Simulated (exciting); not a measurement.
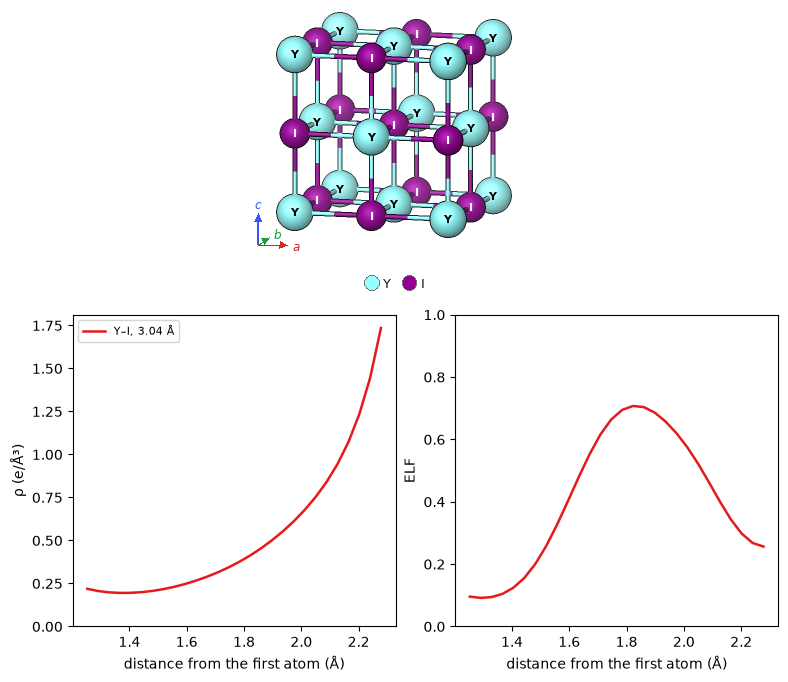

YI. Total electron density and ELF along straight lines between neighbouring atoms. The curves leave out the atomic cores. The structure is drawn too.

Space group Fm-3m; a generated structure, not necessarily the stable one.

The calculation used exciting sodium, Kohn-Sham DFT of a periodic cell, PBEsol, all-electron LAPW+lo, shipped species files.

The calculation treats all electrons.

**What can be read from the curves?**

Y–I (3.04 Å): ρ is about 0.22 e/Å³ halfway, with its minimum of 0.2 e/Å³ about 1.4 Å from Y; the ELF peaks at about 0.70 in the valence shell of I, 1.2 Å from its nucleus, and is about 0.25 at the midpoint (a closed-shell, largely ionic contact).

Timing: the PBEsol single point behind this (2 atoms in its input) needed 55 s (wall time) on one thread of Arm Neoverse V2. The command was `OMP_NUM_THREADS=1 exciting_smp`. The host was shared with other jobs.
